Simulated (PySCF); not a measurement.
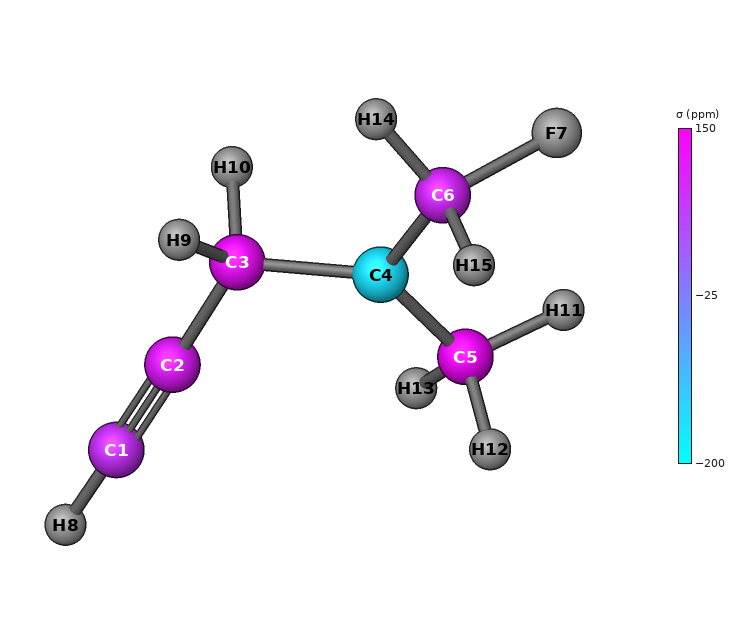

Atoms are coloured by their isotropic NMR shieldings (C only, the others grey). State: charge +1, singlet. Geometry: an image of a reaction path computed with GFN2-xTB, not a minimum. Method: GIAO PBE0/pcSseg-1 NMR shielding, non-relativistic, gas phase (PySCF 2.14.0).

List the isotropic NMR shieldings of the C atoms.

| atom | σ (ppm) |
| --- | --- |
| C1 | 80.6 |
| C2 | 111.2 |
| C3 | 128.0 |
| C4 | −160.4 |
| C5 | 137.1 |
| C6 | 94.3 |

Timing: the PBE0/pcSseg-1 NMR shielding run behind this (15 atoms in its input) needed 18 s on one thread of Intel Xeon Platinum 8488C, with a peak memory of 0.75 GiB. The host was shared, so the time is rough.
